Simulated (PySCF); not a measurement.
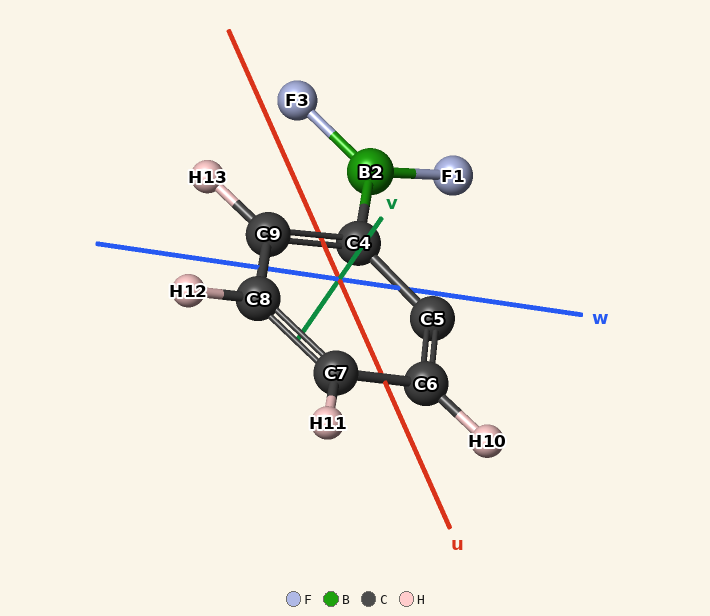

The lines u, v and w are the principal axes of the g tensor. State: neutral, doublet. The geometry was computed by an optimisation with GFN2-xTB. No frequency run is at hand to confirm it as a minimum. Level of theory: UKS B3LYP, pcH-1 on B C F H, non-relativistic, mean-field spin-orbit, GIAO (PySCF 2.14.0).

**Along which axis does g lie farthest from the free-electron value?**

Along v (normal to the molecular plane): the shift is 995 ppm.

Give the principal values and shifts.

| axis | g | shift (ppm) |
| --- | --- | --- |
| u | 2.00145 | −871 |
| v | 2.00331 | 995 |
| w | 2.00211 | −214 |

The geometry is semi-empirical. Around B such bond lengths and angles can be off by a tenth of an ångström or more and by several degrees, and values that hang on the shape move with them.

Run time: the PySCF run behind this (13 atoms in its input) took 91 s (wall time) on one thread of Intel Xeon Platinum 8259CL, with a peak memory of 0.96 GiB. The host was shared, so the time is rough.
